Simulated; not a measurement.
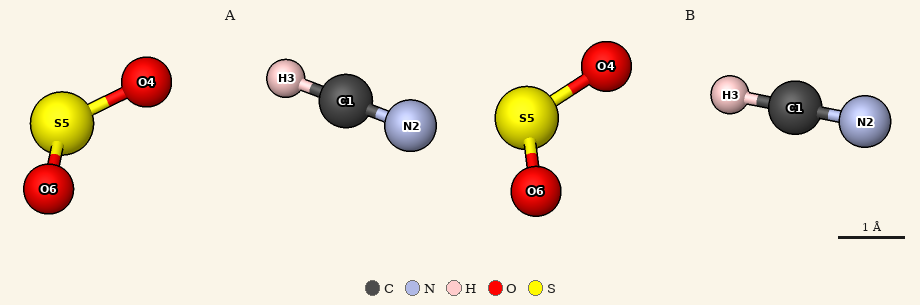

Two geometries of CHNO$_{2}$S (coarse preliminary run), drawn at one scale. One is the start of a relaxation, the other its converged end. A ball-and-stick model, seen from a free direction.

Theory: RKS PBE-D4/def2-SVP. Set-up: force threshold 0.03 eV/Å; at most 250 steps.

**Which geometry has the lower energy?**

Structure B is the relaxed one. The atom that moves furthest after the best rigid fit is O6 (0.42 Å). Largest moves by element: O 0.42 Å, H 0.35 Å, C 0.19 Å, S 0.15 Å, N 0.11 Å. Near-neighbour distances that change, for instance: O4–S5 1.437 → 1.489 Å, S5–O6 1.433 → 1.480 Å, C1–H3 1.059 → 1.094 Å, C1–N2 1.139 → 1.168 Å. Bond angles that change, for instance: O4–S5–O6 116.0° → 118.0°. After 11 geometry steps the energy has fallen by 25.2 kJ/mol. The largest force component goes from 3.1 to 0.024 eV/Å. The run took 3 s on 4 threads of AMD EPYC 9R45 96-Core, with other jobs on the host.
